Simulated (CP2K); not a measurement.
# Near-edge X-ray absorption of 4-carboxypyridine by TDDFT

Where do the core excitations of 4-carboxypyridine lie (O K edge), and which settings decide that?

Program: CP2K 2026.2. Level of theory: linear-response TDDFT with core-valence separation, all-electron GAPW. Results are calculated unless marked as measured.

### Step 1. Starting point

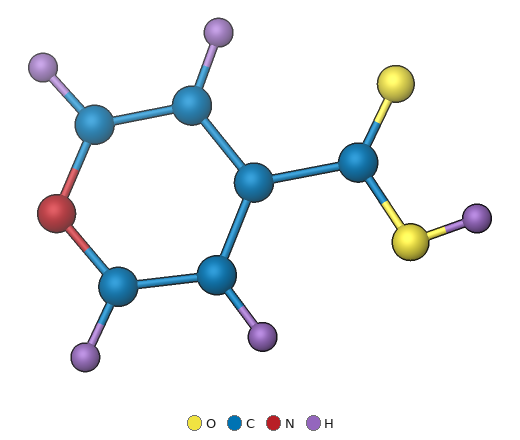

Start, viewed tilted; oxygen yellow, carbon blue, nitrogen red, hydrogen purple.

Bond lengths: O1–C2 1.217 Å, C2–O3 1.344 Å, C2–C4 1.480 Å, C4–C5 1.395 Å, C5–C6 1.382 Å, C6–N7 1.350 Å, N7–C8 1.351 Å, C4–C9 1.395 Å, C8–C9 1.383 Å, O3–H10 0.981 Å, C5–H11 1.085 Å, C6–H12 1.087 Å, C8–H13 1.087 Å, C9–H14 1.084 Å. Angles: O1–C2–O3 121.5°, O1–C2–C4 125.7°, O3–C2–C4 112.8°, C2–O3–H10 103.9°, C2–C4–C5 118.2°, C2–C4–C9 122.0°, C5–C4–C9 119.7°, C4–C5–C6 117.9°, C4–C5–H11 121.5°, C6–C5–H11 120.5°, C5–C6–N7 123.6°, C5–C6–H12 121.1°, N7–C6–H12 115.3°, C6–N7–C8 117.1°.

### Step 2. Relaxing the start structure

The start structure is a rough guess, built from the bonding pattern.

The input, run.inp:

```
&GLOBAL
  PROJECT mol
  RUN_TYPE GEO_OPT
  PRINT_LEVEL LOW
  PREFERRED_DIAG_LIBRARY SCALAPACK
&END GLOBAL
&MOTION
  &GEO_OPT
    OPTIMIZER BFGS
    MAX_ITER 60
    MAX_FORCE 6.0E-4
    MAX_DR 6.0E-3
    RMS_DR 3.0E-3
  &END GEO_OPT
&END MOTION
&FORCE_EVAL
  &DFT
    BASIS_SET_FILE_NAME BASIS_MOLOPT_UZH
    POTENTIAL_FILE_NAME POTENTIAL_UZH
    CHARGE 0
    &MGRID
      CUTOFF 320
      REL_CUTOFF 40
    &END MGRID
    &SCF
      EPS_SCF 1.0E-6
      MAX_SCF 60
    &END SCF
    &XC
      &XC_FUNCTIONAL PBE
      &END XC_FUNCTIONAL
    &END XC
  &END DFT
  &SUBSYS
    &CELL
      ABC 13 13 13
      PERIODIC XYZ
    &END CELL
    &TOPOLOGY
      &CENTER_COORDINATES
      &END CENTER_COORDINATES
    &END TOPOLOGY
    &COORD
      O     2.603500    0.862100   -0.479500
      C     1.868500   -0.003500   -0.042400
      O     2.358400   -1.134400    0.494500
      C     0.389500    0.043400   -0.030200
      C    -0.239300    1.169500   -0.561500
      C    -1.620800    1.207100   -0.547200
      N    -2.390700    0.216200   -0.048500
      C    -1.754800   -0.861700    0.459300
      C    -0.379200   -0.996500    0.492200
      H     3.330500   -1.029200    0.420500
      H     0.330400    1.995100   -0.975300
      H    -2.163300    2.059100   -0.947600
      H    -2.404100   -1.639500    0.851800
      H     0.071500   -1.887700    0.913800
    &END COORD
    &KIND O
      BASIS_SET TZV2P-MOLOPT-PBE-GTH-q6
      POTENTIAL GTH-PBE-q6
    &END KIND
    &KIND C
      BASIS_SET TZV2P-MOLOPT-PBE-GTH-q4
      POTENTIAL GTH-PBE-q4
    &END KIND
    &KIND N
      BASIS_SET TZV2P-MOLOPT-PBE-GTH-q5
      POTENTIAL GTH-PBE-q5
    &END KIND
    &KIND H
      BASIS_SET TZV2P-MOLOPT-PBE-GTH-q1
      POTENTIAL GTH-PBE-q1
    &END KIND
  &END SUBSYS
&END FORCE_EVAL
```

Command:

```console
OMP_NUM_THREADS=2 cp2k.psmp -i run.inp -o run.out
```

Numbers of over 12 decimals in the logs are rounded to 6 here.

The log of the run:

```text
 [... set-up and first SCF ...]
    20 DIIS/Diag.  0.64E-06    1.5     0.00000087       -79.0928240984 -7.39E-13
  *** SCF run converged in    20 steps ***
  Electronic density on regular grids:        -45.9999999869        0.0000000131
  Core density on regular grids:               45.9999999972       -0.0000000028
  Total charge density on r-space grids:        0.0000000104
  Total charge density g-space grids:           0.0000000104
  Overlap energy of the core charge distribution:               3.05292e-06
[...]
Total charge density on r-space grids:        0.0000001027
  Total charge density g-space grids:           0.0000001027
  Overlap energy of the core charge distribution:               2.5997e-06
  Self energy of the core charge distribution:               -194.952663
  Core Hamiltonian energy:                                     58.358759
  Hartree energy:                                              79.195027
  Exchange-correlation energy:                                -21.695946
  Total energy:                                               -79.094820
 ENERGY| Total FORCE_EVAL ( QS ) energy [hartree]            -79.094820
```

It took 4.3 min on 2 threads of Arm Neoverse V1, shared host; peak memory 1.2 GiB.

The optimisation converged. Bond lengths (Å): O1–C2 1.223, C2–O3 1.376, C2–C4 1.493, C4–C5 1.399, C4–C9 1.401, C5–C6 1.396, C6–N7 1.347, N7–C8 1.345, C8–C9 1.397, O–H 0.979, C–H 1.088 to 1.092.

### Step 3. O K edge, PBEh(45%), aug-cc-pVDZ

One atom of each bonding pattern is excited: O1 (bonded to C) and O3 (bonded to C and H).

The input, run.inp:

```
&GLOBAL
  PROJECT mol
  RUN_TYPE ENERGY
  PRINT_LEVEL LOW
  PREFERRED_DIAG_LIBRARY SCALAPACK
&END GLOBAL
&FORCE_EVAL
  &DFT
    BASIS_SET_FILE_NAME EMSL_BASIS_SETS
    POTENTIAL_FILE_NAME POTENTIAL
    AUTO_BASIS RI_XAS MEDIUM
    CHARGE 0
    &MGRID
      CUTOFF 300
      REL_CUTOFF 50
      NGRIDS 5
    &END MGRID
    &QS
      METHOD GAPW
    &END QS
    &POISSON
      PERIODIC NONE
      PSOLVER WAVELET
    &END POISSON
    &SCF
      SCF_GUESS ATOMIC
      EPS_SCF 1.0E-07
      MAX_SCF 60
    &END SCF
    &XC
      &XC_FUNCTIONAL
        &HYB_GGA_XC_PBEH
          _BETA 0.45
        &END HYB_GGA_XC_PBEH
      &END XC_FUNCTIONAL
      &HF
        FRACTION 0.45
        &MEMORY
          MAX_MEMORY 4800
        &END MEMORY
      &END HF
    &END XC
    &XAS_TDP
      &DONOR_STATES
        DEFINE_EXCITED BY_INDEX
        ATOM_LIST 1 3
        STATE_TYPES 1s 1s
        N_SEARCH 9
        LOCALIZE
      &END DONOR_STATES
      TAMM_DANCOFF T
      N_EXCITED 30
      GRID O 150 200
      &KERNEL
        RI_REGION 3
        &XC_FUNCTIONAL
          &HYB_GGA_XC_PBEH
            _BETA 0.45
          &END HYB_GGA_XC_PBEH
        &END XC_FUNCTIONAL
        &EXACT_EXCHANGE
          FRACTION 0.45
        &END EXACT_EXCHANGE
      &END KERNEL
    &END XAS_TDP
    &LOCALIZE
    &END LOCALIZE
  &END DFT
  &SUBSYS
    &CELL
      ABC 14 14 14
      PERIODIC NONE
    &END CELL
    &TOPOLOGY
      &CENTER_COORDINATES
      &END CENTER_COORDINATES
    &END TOPOLOGY
    &COORD
      O     2.624926    0.883656   -0.479143
      C     1.892699    0.004555   -0.045803
      O     2.370209   -1.163950    0.500920
      C     0.400542    0.053552   -0.036657
      C    -0.249628    1.173120   -0.567702
      C    -1.644886    1.207382   -0.546990
      N    -2.413524    0.221964   -0.043954
      C    -1.772578   -0.849245    0.457275
      C    -0.382338   -0.984016    0.484986
      H     3.345778   -1.092841    0.449740
      H     0.333954    1.994156   -0.981732
      H    -2.179813    2.068614   -0.953462
      H    -2.407111   -1.643207    0.857958
      H     0.081771   -1.873742    0.904564
    &END COORD
    &KIND O
      BASIS_SET aug-cc-pVDZ
      POTENTIAL ALL
    &END KIND
    &KIND C
      BASIS_SET aug-cc-pVDZ
      POTENTIAL ALL
    &END KIND
    &KIND N
      BASIS_SET aug-cc-pVDZ
      POTENTIAL ALL
    &END KIND
    &KIND H
      BASIS_SET aug-cc-pVDZ
      POTENTIAL ALL
    &END KIND
  &END SUBSYS
&END FORCE_EVAL
```

The log of the run:

```text
[banner, memory and clock lines left out]
 [... set-up lines ...]
 [... banner ...]
 TOTAL NUMBERS AND MAXIMUM NUMBERS
  Total number of            - Atomic kinds:                                   4
                             - Atoms:                                         14
                             - Shell sets:                                    97
                             - Shells:                                       106
                             - Primitive Cartesian functions:                188
                             - Cartesian basis functions:                    270
                             - Spherical basis functions:                    252
  Maximum angular momentum of the orbital basis functions:                     2
 SCF PARAMETERS         Density guess:                                    ATOMIC
                        max_scf:                                              60
                        max_scf_history:                                       0
                        max_diis:                                              4
                        eps_scf:                                        1.00E-07
                        eps_scf_history:                                0.00E+00
                        eps_diis:                                       1.00E-01
                        eps_eigval:                                     1.00E-05
                        level_shift [a.u.]:                             0.000000
                        Mixing method:                           DIRECT_P_MIXING
                        No outer SCF
 Extrapolation method: initial_guess
 Number of electrons:                                                         64
 Number of occupied orbitals:                                                 32
 Number of molecular orbitals:                                                32
 Number of orbital functions:                                                252
 Number of independent orbital functions:                                    252
 SCF WAVEFUNCTION OPTIMIZATION
  Step     Update method      Time    Convergence         Total energy    Change
     1 P_Mix/Diag. 0.40E+00   38.1     3.30677129      -439.0685150654 -4.39E+02
     2 P_Mix/Diag. 0.40E+00    5.8     1.40667803      -437.7096313797  1.36E+00
     3 P_Mix/Diag. 0.40E+00    5.8     0.86536706      -437.0881250484  6.22E-01
     4 P_Mix/Diag. 0.40E+00    5.8     0.52179090      -436.7886058305  3.00E-01
     5 P_Mix/Diag. 0.40E+00    5.8     0.31445394      -436.6361804781  1.52E-01
     6 P_Mix/Diag. 0.40E+00    5.8     0.18872763      -436.5548695844  8.13E-02
     7 P_Mix/Diag. 0.40E+00    5.8     0.11291582      -436.5098676714  4.50E-02
     8 P_Mix/Diag. 0.40E+00    5.8     0.06801928      -436.4842861251  2.56E-02
     9 DIIS/Diag.  0.12E-02    5.8     0.07051463      -436.4694734117  1.48E-02
    10 DIIS/Diag.  0.21E-03    5.8     0.00058302      -436.4480891848  2.14E-02
    11 DIIS/Diag.  0.11E-03    5.9     0.00061901      -436.4480892498 -6.50E-08
    12 DIIS/Diag.  0.78E-04    5.8     0.00039262      -436.4480892985 -4.87E-08
    13 DIIS/Diag.  0.38E-04    5.9     0.00001724      -436.4480893094 -1.08E-08
    14 DIIS/Diag.  0.65E-05    5.8     0.00000707      -436.4480893101 -6.84E-10
    15 DIIS/Diag.  0.17E-05    5.9     0.00000638      -436.4480893101 -3.06E-11
    16 DIIS/Diag.  0.80E-06    5.9     0.00000063      -436.4480893101 -2.90E-12
    17 DIIS/Diag.  0.49E-06    5.9     0.00000074      -436.4480893101 -6.82E-13
    18 DIIS/Diag.  0.26E-06    6.0     0.00000020      -436.4480893101 -7.96E-13
    19 DIIS/Diag.  0.15E-06    5.9     0.00000017      -436.4480893101  2.84E-13
    20 DIIS/Diag.  0.45E-07    5.9     0.00000007      -436.4480893101 -4.55E-13
  *** SCF run converged in    20 steps ***
  Electronic density on regular grids:        -47.2719843732       16.7280156268
  Core density on regular grids:               64.0000000000       -0.0000000000
  Hard and soft densities (Lebedev):         -356.9727029947     -340.2446865598
  Total Rho_soft + Rho1_hard - Rho1_soft      -64.0000008082
  Total charge density (r-space):              -0.0000008082
  Total Rho_soft + Rho0_soft (g-space):        -0.0000009115
  Overlap energy of the core charge distribution:               1.03096e-05
  Self energy of the core charge distribution:               -375.348667
  Core Hamiltonian energy:                                    -62.218880
  Hartree energy:                                             133.063021
  Exchange-correlation energy:                                -13.292931
  Hartree-Fock Exchange energy:                               -25.140701
  GAPW| Exc from hard and soft atomic rho1:                   -19.536559
  GAPW| local Eh = 1 center integrals:                        -73.973383
  Total energy:                                              -436.448089
  !===========================================================================!
  !                              XAS TDP                                      !
  !    Starting TDDFPT driven X-rays absorption spectroscopy calculations     !
  !===========================================================================!
  # Create and initialize the XAS_TDP environment
 LOCALIZE| The spread relative to a set of orbitals is computed
 LOCALIZE| Orbitals to be localized: Those with index between          1 and        9
 LOCALIZE| Spread defined by the Berry phase operator
 LOCALIZE| Optimal unitary transformation generated by Jacobi algorithm
  XAS_TDP| Reference calculation: Restricted Closed-Shell Kohn-Sham
  XAS_TDP| Tamm-Dancoff Approximation (TDA): On
  XAS_TDP| Transition Dipole Representation: VELOCITY
  XAS_TDP| EPS_PGF_XAS: 1.0E-05 (= EPS_PGF_ORB)
  XAS_TDP| EPS_FILTER: 1.0E-10
  XAS_TDP| Radial Grid(s) Info: Kind,  na,  nr
                                   O, 150, 200
  XAS_TDP| RI Region's Radius:  3.00 Ang
  XAS_TDP| XC Kernel Functional(s) used for the kernel:
 [... set-up lines ...]
  XAS_TDP| Exact Exchange Kernel: Yes
  EXACT_EXCHANGE| Scale: 0.450
  EXACT_EXCHANGE| Potential : Coulomb
  EXACT_EXCHANGE| EPS_SCREENING: 1.0E-08
  XAS_TDP| Overlap matrix occupation:  1.00
  # Localizing core orbitals for better identification
    Spread Functional     sum_in -w_i ln(|z_in|^2)    sum_in w_i(1-|z_in|^2)
                          sum_in w_i(1-|z_in|^2)/n
    Initial Spread (Berry) :                 0.8101909843        0.8094610649
                                             0.0899401183
    Localization by iterative Jacobi rotation
    Localization  for spin   1 converged in      2 iterations
    Spread Functional     sum_in -w_i ln(|z_in|^2)    sum_in w_i(1-|z_in|^2)
                          sum_in w_i(1-|z_in|^2)/n
    Total Spread (Berry) :                   0.7684782209        0.7678310331
                                             0.0853145592
  # Diagonalize localized MOs wrt the KS matrix in the subspace of each excited
    atom for better donor state identification.
  # Assign the relevant subset of the    9  lowest energy MOs to excited atoms
                    Associated    Associated        Distance to   MO spread (Ang^2)
  Spin  MO index    atom index     atom kind    MO center (Ang)   -w_i ln(|z_ij|^2)
     1         1             3             O          1.137E-04           1.498E-02
     1         2             1             O          1.315E-04           1.498E-02
  # Integrating the xc kernel on the atomic grids ...
      Excited atom, natoms in RI_REGION:
                 1                    7
                 3                    7
  # Computing the RI 3-center Coulomb integrals ...
  # Computing the RI 3-center Exchange integrals for batch    1(/   1) of 2 atoms of kind: O
  # Start of calculations for donor state of type 1s for atom   1 of kind O
    The following localized MO(s) have been associated with the donor state(s)
    based on the overlap with the components of a minimal STO basis:
                                             Spin   MO index     overlap(sum)
                                                1          2          0.99542
    The next best overlap for spin 1 is 0.00000 for MO with index    1
    Mulliken population analysis retricted to the associated MO(s) yields:
                                                  Spin  MO index     charge
                                                     1         2      0.996
    Calculations done:
    First singlet XAS excitation energy (eV):                526.955718
  # Start of calculations for donor state of type 1s for atom   3 of kind O
    The following localized MO(s) have been associated with the donor state(s)
    based on the overlap with the components of a minimal STO basis:
                                             Spin   MO index     overlap(sum)
                                                1          1          0.99588
    The next best overlap for spin 1 is 0.00000 for MO with index    1
    Mulliken population analysis retricted to the associated MO(s) yields:
                                                  Spin  MO index     charge
                                                     1         1      0.996
    Calculations done:
    First singlet XAS excitation energy (eV):                530.035592
  !===========================================================================!
  !     End of TDDFPT driven X-rays absorption spectroscopy calculations      !
  !===========================================================================!
 ENERGY| Total FORCE_EVAL ( QS ) energy [hartree]           -436.448089
```

The job ended after 2.7 min (2 threads; peak memory 3.4 GiB; 4.9 min of CPU time).

252 basis functions. The leading line of an atom is its first one with 35 % of the strongest within 2.5 eV of its lowest line over the strength cut. The first lines with a strength over 0.0015, states within 0.01 eV together:

| atom | energy (eV) | states | strength, one atom |
| --- | --- | --- | --- |
| O1 (bonded to C) | 526.96 | 1 | 0.0354 |
|  | 531.36 | 1 | 0.0021 |
|  | 531.86 | 1 | 0.0043 |
|  | 532.28 | 1 | 0.0022 |
|  | 534.45 | 1 | 0.0046 |
|  | 534.83 | 1 | 0.0021 |
|  | 535.17 | 1 | 0.0019 |
| O3 (bonded to C and H) | 530.04 | 1 | 0.0119 |
|  | 531.53 | 1 | 0.0203 |
|  | 533.41 | 1 | 0.0097 |
|  | 533.57 | 1 | 0.0051 |
|  | 534.13 | 1 | 0.0057 |
|  | 534.42 | 1 | 0.0019 |
|  | 534.46 | 1 | 0.0062 |

On this uncorrected scale the thresholds (GW2X ionisation energy less its shift, from the run below) lie at O1 533.4 and O3 534.9 eV; lines above them are discretised continuum.

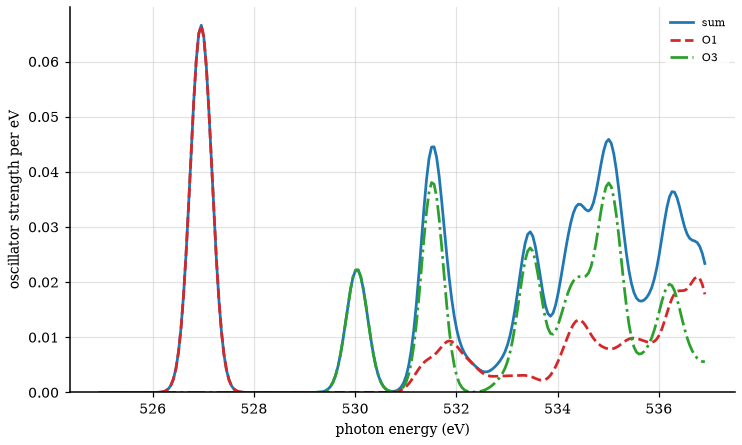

The O K spectrum of all atoms, Gaussian full width 0.5 eV.

### Step 4. GW2X correction, O K edge

Changed: GW2X switched on. The orbitals of the earlier run with this functional and basis are copied in, so most of the SCF is skipped.

Changes to run.inp since step 3:

```diff
@@ -25,3 +25,3 @@
     &SCF
-      SCF_GUESS ATOMIC
+      SCF_GUESS RESTART
       EPS_SCF 1.0E-07
@@ -64,2 +64,4 @@
       &END KERNEL
+      &GW2X
+      &END GW2X
     &END XAS_TDP
```

The log of the run:

```text
 [... SCF ...]
 Total energy:                                              -436.448089
 [...]
  # Start of calculations for donor state of type 1s for atom   1 of kind O
    The following localized MO(s) have been associated with the donor state(s)
    based on the overlap with the components of a minimal STO basis:
                                             Spin   MO index     overlap(sum)
                                                1          2          0.99542
    The next best overlap for spin 1 is 0.00000 for MO with index    1
    Mulliken population analysis retricted to the associated MO(s) yields:
                                                  Spin  MO index     charge
                                                     1         2      0.996
    - GW2X correction for donor MO with spin  1 and MO index    2:
                             iteration                convergence (eV)
                                     1                       16.224201
                                     2                        5.360443
                                     3                        0.183295
                                     4                        0.000168
      Final GW2X shift for this donor MO (eV):   4.753339
    Calculations done:
    First singlet XAS excitation energy (eV):                531.709058
    Ionization potentials for XPS (GW2X):                    538.151661
  # Start of calculations for donor state of type 1s for atom   3 of kind O
    The following localized MO(s) have been associated with the donor state(s)
    based on the overlap with the components of a minimal STO basis:
                                             Spin   MO index     overlap(sum)
                                                1          1          0.99588
    The next best overlap for spin 1 is 0.00000 for MO with index    1
    Mulliken population analysis retricted to the associated MO(s) yields:
                                                  Spin  MO index     charge
                                                     1         1      0.996
    - GW2X correction for donor MO with spin  1 and MO index    1:
                             iteration                convergence (eV)
                                     1                       16.904316
                                     2                        4.298317
                                     3                        0.099104
                                     4                        0.000044
      Final GW2X shift for this donor MO (eV):   5.211951
    Calculations done:
    First singlet XAS excitation energy (eV):                535.247543
    Ionization potentials for XPS (GW2X):                    540.105017
  !===========================================================================!
  !     End of TDDFPT driven X-rays absorption spectroscopy calculations      !
  !===========================================================================!
 ENERGY| Total FORCE_EVAL ( QS ) energy [hartree]           -434.346123
```

It took 56 s on 2 threads; peak memory 3.6 GiB; 1.7 min of CPU time.

The closing ENERGY line (-434.346 Ha) differs from the SCF total energy (-436.448 Ha); it is printed after the GW2X step and isn't used here.

Against PBEh(45%) in aug-cc-pVDZ, the leading lines move by +4.75 eV (O1, to 531.71) and +5.21 eV (O3, to 535.25).

| atom | GW2X shift (eV) | core ionisation energy (eV) | leading line (eV) | term value (eV) |
| --- | --- | --- | --- | --- |
| O1 | 4.75 | 538.15 | 531.71 | 6.44 |
| O3 | 5.21 | 540.11 | 535.25 | 4.86 |

[end of part 1 of 2]

[Banner, clock and machine lines of the logs are left out without a mark of their own.]

[Logs are printed without paths, hosts, clocks, repeated set-up lines and the standing remarks that a program may print on its own settings, such as how far it seeks lower states.]

[Hosts, paths, dates, database ids (printed as entryN), source tags and the programs' standing remarks are cut or masked in the printed files.]
